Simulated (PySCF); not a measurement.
**C$_{4}$H$_{7}$O$_{2}$P: density, localisation and related maps**

Input

```
{"job": {"kind": "uv", "xc": "wB97X-D", "basis": "def2-SVPD", "nstates": 8, "ntriplets": 3}, "charge": 0, "multiplicity": 1}
C      2.145282    -0.160033     1.475173
C      1.674733     0.312518     0.481445
C      1.059342     0.862216    -0.697259
P     -0.697726     0.314640    -0.837061
C     -1.487754     0.736065     0.754640
O     -1.381740     0.773704    -2.052811
O     -0.605757    -1.295901    -0.785190
H      2.575601    -0.571302     2.338608
H      1.576055     0.529857    -1.602157
H      1.067003     1.954440    -0.671892
H     -1.464458     1.813596     0.890434
H     -2.521814     0.402237     0.717120
H     -0.963787     0.245194     1.568138
H     -0.975660    -1.637679    -1.601354
```

Launched as:

```sh
OMP_NUM_THREADS=1 python probes_run.py task.json out
```

Geometry: GFN2-xTB.

Level of theory: wB97X-D/def2-SVPD, SCF density, gas phase in PySCF.

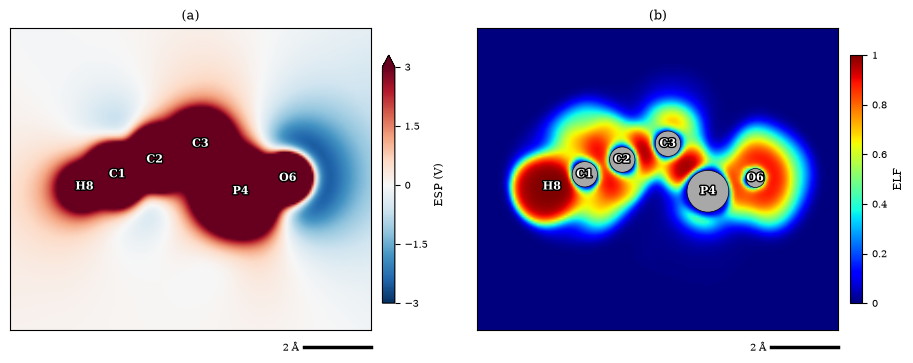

Figure 1. (a) electrostatic potential; (b) ELF on the plane of atoms C2, C3 and P4. Grey discs cover the atomic cores in the ELF map.

Question: What does the map show?

Answer:
- The plane passes through C, P, O and H nuclei.
- C–C (1.20 Å): the ELF peaks at about 0.80 between the atoms (a short, multiple covalent bond).
- P–O (1.47 Å): the ELF peaks at about 0.85 between the atoms, as expected for a short, strongly polar bond.
- C–P (1.85 Å): the ELF peaks at about 0.95 between the atoms (a shared electron pair).
- C–H (1.05 Å): the ELF climbs to about 1 towards the hydrogen, as it does in any bond to H (a covalent bond by its length).
- The ELF also peaks beside O6, away from the bonds: lone-pair regions.
- In this plane, outside the dense part of the molecule, the potential is most negative (−2.5 V) near O6.

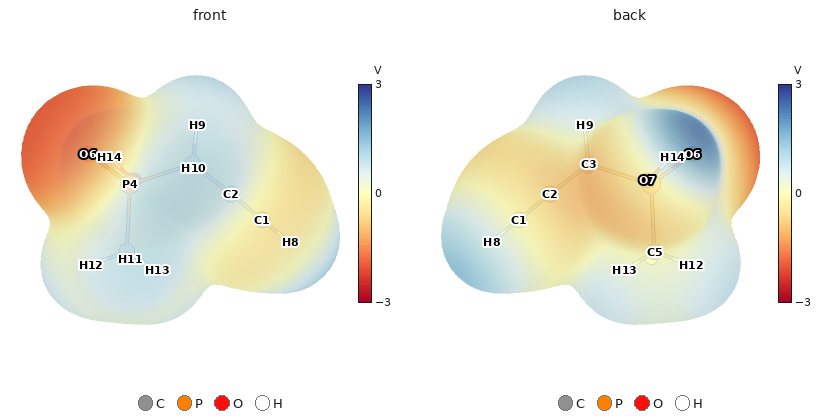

Figure 2. The electrostatic potential painted on the density surface at 0.001 e/bohr³, seen from the front and from behind; red is negative and blue positive.

Question: Describe the electrostatic potential map.

Answer: The most negative region (about −1.9 V) lies over O6, the most positive (about +2.1 V) over H14. O6 is a likely acceptor of a hydrogen bond.

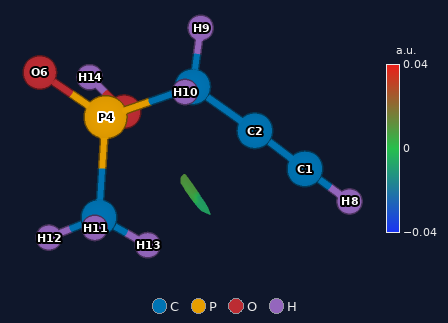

Figure 3. Non-covalent interaction (NCI) plot: the surface where the reduced density gradient is 0.5, for densities under 0.05 a.u., coloured by sign(λ₂)ρ; seen across its widest extent.

Question: Which non-covalent interactions does the plot reveal?

Answer: Between H13 and C5 on one side and C2 and C1 on the other: a weak contact, attractive (blue-green) on one side and crowded (olive to red) on the other.

The TDDFT wB97X-D/def2-SVPD run behind this (14 atoms in its input) took 35 s of wall time on one thread of Arm Neoverse V2, with a peak memory of 0.85 GiB. The host was shared with other jobs, which can slow a run.
